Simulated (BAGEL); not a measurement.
# LiF (SMILES [Li][F]): HF/3-21G (density fitting with qzvpp-jkfit)

What is the vertical singlet–triplet gap of LiF at HF/3-21G (density fitting with qzvpp-jkfit)? 

The results are computed with BAGEL 1.2.2.

1 further run of the same task is left out (set aside as unsound or not needed).

## Step 1: The structure to begin with

LiF has 2 atoms, charge 0, and is taken as a singlet. SMILES: `[Li][F]`. The coordinates come from a PBE0-D4/def2-TZVP relaxation.

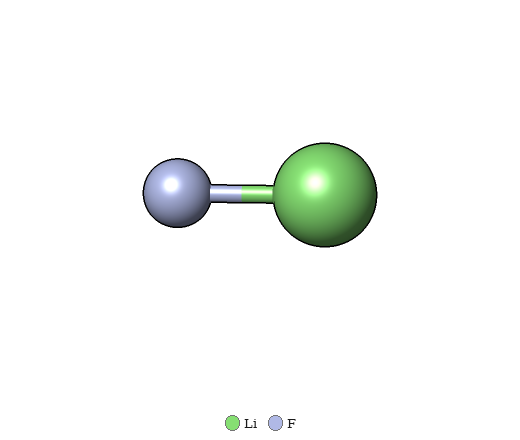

Viewed from a chosen angle; lithium green, fluorine light blue.

## Step 2: The energy at HF/3-21G (density fitting with qzvpp-jkfit)

Contents of hf.json:

```json
{ "bagel": [

{
  "title": "molecule",
  "basis": "3-21g",
  "df_basis": "qzvpp-jkfit",
  "angstrom": "true",
  "geometry": [
    { "atom": "Li", "xyz": [      -0.664430,       0.218370,      -0.344950 ] },
    { "atom": "F", "xyz": [       0.664430,      -0.218370,       0.344950 ] }
  ]
},

{
  "title": "hf"
},

{
  "title": "print",
  "file": "orbitals.molden",
  "orbitals": "true"
}

]}
```

Run with:

```sh
$ BAGEL_NUM_THREADS=1 BAGEL hf.json > hf.out
```

Standard output:

```text
* using 1 threads per process

  ===============================================================
  ===============================================================

  *** Geometry ***

  { "atom" : "Li", "xyz" : [     -1.255591,      0.412659,     -0.651861 ] },
  { "atom" : "F", "xyz" : [      1.255591,     -0.412659,      0.651861 ] },

  Number of auxiliary basis functions:      128

  Since a DF basis is specified, we compute 2- and 3-index integrals:
    o Being stored without compression. Storage requirement is 0.000 GB

  Number of basis functions:       18
  Number of electrons      :       12

    * METHOD: MOLECULE                             0.02

  *** RHF ***

  === Nuclear Repulsion ===
     9.1607699988

      * DIIS with orbital gradients will be used.

  === RHF iteration (3-21g) ===
      0       -106.21375067          0.07245401           0.00
      1       -106.29541399          0.05204448           0.00
      2       -106.35334173          0.00141052           0.00
      3       -106.35348837          0.00040990           0.00
      4       -106.35350362          0.00007303           0.00
      5       -106.35350419          0.00001234           0.00
      6       -106.35350421          0.00000248           0.00
      7       -106.35350421          0.00000040           0.00
      8       -106.35350421          0.00000003           0.00
      9       -106.35350421          0.00000001           0.00
    * SCF iteration converged.

    * Permanent dipole moment:
           (    1.975150,    -0.649148,     1.025432) a.u.

    * METHOD: HF                                   0.03

    * METHOD: PRINT                                0.00

  ===============================================================
```

It took 0.2 s on 1 thread of Arm Neoverse V2, shared host.

## Step 3: The triplet, same level

Contents of hf.json:

```json
{ "bagel" : [

{
  "title" : "molecule",
  "basis" : "3-21g",
  "df_basis" : "qzvpp-jkfit",
  "angstrom" : true,
  "geometry" : [
    { "atom" : "Li", "xyz" : [   -0.664430,    0.218370,   -0.344950 ] },
    { "atom" : "F", "xyz" : [    0.664430,   -0.218370,    0.344950 ] }
  ]
},
{
  "title" : "uhf",
  "nopen" : 2
},
{
  "title" : "print",
  "file" : "orbitals.molden",
  "orbitals" : true
}

]}
```

Run with:

```sh
$ BAGEL_NUM_THREADS=1 BAGEL hf.json > hf.out
```

Standard output:

```text
* using 1 threads per process

  ===============================================================
  ===============================================================

  *** Geometry ***

  { "atom" : "Li", "xyz" : [     -1.255591,      0.412659,     -0.651861 ] },
  { "atom" : "F", "xyz" : [      1.255591,     -0.412659,      0.651861 ] },

  Number of auxiliary basis functions:      128

  Since a DF basis is specified, we compute 2- and 3-index integrals:
    o Being stored without compression. Storage requirement is 0.000 GB

  Number of basis functions:       18
  Number of electrons      :       12

    * METHOD: MOLECULE                             0.02

  *** Open-shell HF ***

  === Nuclear Repulsion ===
     9.1607699988

      * DIIS with orbital gradients will be used.

  === UHF iteration (3-21g) ===
      0       -106.20319187          0.01804483           0.00
      1       -106.20993783          0.00460063           0.00
      2       -106.21122242          0.00204432           0.00
      3       -106.21149913          0.00084495           0.00
      4       -106.21164907          0.00025978           0.00
      5       -106.21166059          0.00005424           0.00
      6       -106.21166108          0.00000924           0.00
      7       -106.21166110          0.00000310           0.00
      8       -106.21166111          0.00000030           0.00
      9       -106.21166111          0.00000006           0.00
     10       -106.21166111          0.00000002           0.00
     11       -106.21166111          0.00000001           0.00
    * SCF iteration converged.

    * S^2 (UHF) is 2.0006

    * Permanent dipole moment:
           (   -1.257269,     0.413211,    -0.652732) a.u.

    * METHOD: UHF                                  0.04

    * METHOD: PRINT                                0.00

  ===============================================================
```

It took 0.22 s on 1 thread of Arm Neoverse V2, shared host.

## Step 4: What came out

At HF/3-21G (density fitting with qzvpp-jkfit):

```
                                        quantity          value
                           singlet: total energy  -106.35350 Eh
                          singlet: dipole moment         5.89 D
                            singlet: HOMO energy      -11.71 eV
                            singlet: LUMO energy        0.05 eV
                          singlet: HOMO–LUMO gap       11.76 eV
                           triplet: total energy  -106.21166 Eh
                          triplet: dipole moment         3.75 D
                                   triplet: ⟨S²⟩          2.001
vertical energy of the triplet above the singlet       3.860 eV
```

What this shows: At this shape the triplet lies 3.86 eV (89 kcal/mol) above the singlet.
